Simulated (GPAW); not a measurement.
# 1 ML Cr on Pd(001), 3 substrate layers: exchange couplings by hand from total energies

Aim: get Heisenberg couplings of 1 ML Cr on Pd(001), 3 substrate layers from the energies of collinear orders, with pencil and paper, and test them on an order left out of the fit.

Calculated with GPAW 26.7.0; PBE; plane waves with GPAW's PAW setups, scalar-relativistic.

## Step 1: Starting point

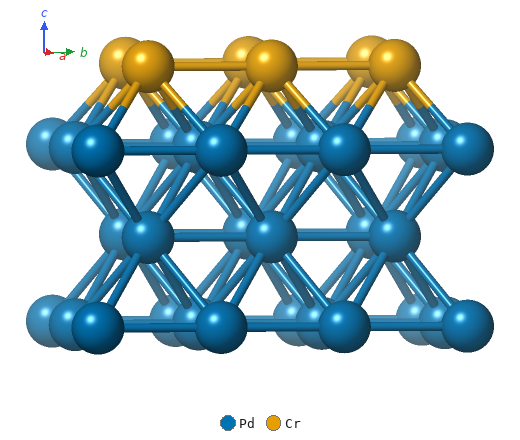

The starting structure, seen from the side, with the c axis up (palladium blue, chromium orange). 2×3×1 cells are drawn. Some periodic images of atoms are drawn too.

The cell holds 4 atoms: 3 Pd and 1 Cr. Its edges and angles: a = 2.753 Å, b = 2.753 Å, c = 19.701 Å, α = 90.0°, β = 90.0°, γ = 90.0°. pseudomorphic film on the substrate's lattice, hard-sphere layer spacings, unrelaxed, 14 A of vacuum. Vacuum lies along c.

## Step 2: The parallel order

All energies count from this run.

The input, order1.py:

```python
import json
import numpy as np
from ase import Atoms
from ase.parallel import paropen, parprint
from gpaw import GPAW

atoms = Atoms(['Pd', 'Pd', 'Pd', 'Cr'],
    cell=[[2.752767, 0.0, 0.0],
         [0.0, 2.752767, 0.0],
         [0.0, 0.0, 19.700626]],
    scaled_positions=[[0.0, 0.0, 0.355319],
         [0.5, 0.5, 0.454123],
         [0.0, 0.0, 0.552927],
         [0.5, 0.5, 0.644681]],
    pbc=True,
    magmoms=[0.0, 0.0, 0.0, 2.5])
atoms.calc = GPAW(mode={'name': 'pw', 'ecut': 500},
    xc='PBE',
    kpts={'size': (12, 12, 1), 'gamma': True},
    occupations={'name': 'fermi-dirac', 'width': 0.05},
    convergence={'density': 1e-05, 'energy': 1e-05},
    maxiter=250,
    symmetry={'tolerance': 1e-4},
    txt='order1.txt')
e = atoms.get_potential_energy(force_consistent=True)
res = {'free_energy': e, 'energy_sigma0': atoms.get_potential_energy(), 'fermi_energy': atoms.calc.get_fermi_level()}
res['moments'] = atoms.get_magnetic_moments().tolist()
res['total'] = atoms.get_magnetic_moment()
parprint('site moments (muB):', np.round(res['moments'], 3))
parprint(f"total moment: {res['total']:.3f} muB")
parprint(f'free energy: {e:.6f} eV')
atoms.calc.write('order1.gpw')
with paropen('results.json', 'w') as f:
    json.dump(res, f)
```

On the command line:

```
OMP_NUM_THREADS=1 mpirun -n 4 gpaw python order1.py > order1.log
```

Numbers of over 12 decimals in the logs are rounded to 6 here.

The program printed:

```text
site moments (muB): [-0.117 -0.082  0.153  3.392]
total moment: 4.108 muB
free energy: -18.904547 eV

--- order1.txt ---
Input parameters:
  mode=PW(ecut=500),
  convergence={'density': 1e-05, 'energy': 1e-05},
  kpts=MonkhorstPack(size=(12, 12, 1), gamma=True),
  maxiter=250,
  occupations=Occupations(name='fermi-dirac', width=0.05),
  symmetry=Symmetry(tolerance=0.0001),
  xc=XC(name='PBE')

[...]
|         23 |        -0.309 |     1.000 |         0.408 |     1.000 |
[...]
|         33 |         3.358 |     0.000 |         4.484 |     0.000 |
|         34 |         5.088 |     0.000 |         5.484 |     0.000 |
|         35 |         5.906 |     0.000 |         6.082 |     0.000 |
|        ... |               |           |               |           |
|         37 |         8.750 |     0.000 |         9.113 |     0.000 |

No gap
No difference between direct/indirect transitions

[key lines of the parts left out:]
Free energy:     -18.904547
Converged in 46 steps
dipole moment: (-16.302639, -16.302639, 0.098004)  # |e|*Ang
Fermi level: 1.085
```

Wall time 2.4 min (4 MPI ranks of Arm Neoverse V1, shared host); peak memory 1 GiB.

Spin moment in the augmentation sphere by atom:

```
atom  spin moment in the augmentation sphere (μB)
 Pd1                                        -0.12
 Pd2                                        -0.08
 Pd3                                         0.15
 Cr4                                         3.39
```

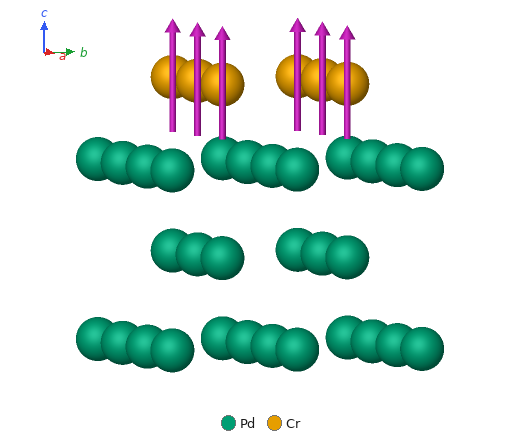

Spin moment in the augmentation sphere as arrows, the longest 3.39 μB. Up and down stand for the sign. Arrows give size and sign along the axis of quantisation, drawn up and down the page. 3×2×1 cells are drawn. Some periodic images of atoms are drawn too.

This step gave:

```yaml
magnetization: 4.108 μB
final_state: ferromagnetic
```

After 46 cycles the largest moment stands at 3.39 μB.

## Step 3: The orders used for the fit

The other orders were run with the same settings, on meshes that hold the same points. Free energies (smearing 0.05 eV, its entropy term included) are divided by the number of Cr atoms; q is in fractions of the reciprocal vectors of the first run's cell.

```
              order  atoms     mesh  free energy (eV)  eV per Cr  largest moment (μB)
                F +      4  12×12×1          -18.9045   -18.9045                 3.39
AF q=(1/2,1/2,0) +-      8   6×12×1          -38.4982   -19.2491                 3.17
```

## Step 4: Counting neighbours

With E = −Σ J e_i·e_j over ordered pairs of unit vectors, turning a neighbour from parallel to opposed costs 2J a Cr atom. So an order lies 2 Σ n J over the parallel one, n being the opposed neighbours in each shell.

```
shell  distance (Å)  neighbours  opposed in AF q=(1/2,1/2,0) +-  opposed in AF q=(0,1/2,0) +-
   J1          2.75           4                               4                             2
   J2          3.89           4                               0                             4
```

Only J1 is kept.

## Step 5: Solving

```
2 × 4 × J1 = -344.53 meV    (AF q=(1/2,1/2,0) +-)
J1 = -43.07 meV
```

## Step 6: The test

The couplings now give the orders that were left out:

```
2 × 2 × (-43.07) = -172.28 meV    (AF q=(0,1/2,0) +-)
```

The runs themselves:

```
            order  atoms    mesh  free energy (eV)  eV per Cr  largest moment (μB)  over the parallel order (meV)  foretold (meV)
AF q=(0,1/2,0) +-      8  12×6×1          -38.3643   -19.1822                 3.26                        -277.61         -172.28
```

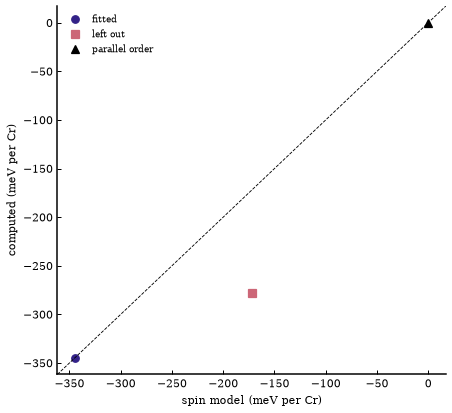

Computed energies of the orders against the model; the dashed line marks agreement.

## Step 7: One more shell

The miss asks for the next shell, which takes one more order into the fit and leaves none for a test.

```
2 × 4 × J1 = -344.53 meV    (AF q=(1/2,1/2,0) +-)
2 × 2 × J1 + 2 × 4 × J2 = -277.61 meV    (AF q=(0,1/2,0) +-)
J1 = -43.07 meV
J2 = -13.17 meV
```

## Step 8: What came out

- J1 (Cr–Cr at 2.75 Å): -43.1 meV
- largest miss on the orders left out: 105 meV
- J1 with 2 shells: -43.1 meV
- J2 with 2 shells: -13.2 meV

What this shows: The model misses the order left out by 105 meV, 31 % of the span of the orders, so it fails: these couplings alone don't describe the crystal. With the next shell added the couplings are J1 = -43.07 and J2 = -13.17 meV, untested. The first dropped shell that the test feels is J2 at 3.89 Å. The site moments spread by 6.5 % over the orders. In a metal couplings reach far, and the mesh was not tested. The couplings are effective ones: further shells with opposed neighbours are folded into them or show in the miss. No mean-field temperature is given: it needs a model that holds, an unfrustrated order and couplings in all three dimensions.

[Logs and program files are shortened in this print: banners, set-up blocks, solver, clock and traceback lines can be left out without a mark of their own.]

[Logs are printed without paths, hosts, clocks, repeated set-up lines and the standing remarks that a program may print on its own settings, such as how far it seeks lower states.]

[Hosts, paths, dates, database ids (printed as entryN), source tags and the programs' standing remarks are cut or masked in the printed files.]

[Where a cell is said to come from a database of computed structures, the database is the Materials Project.]
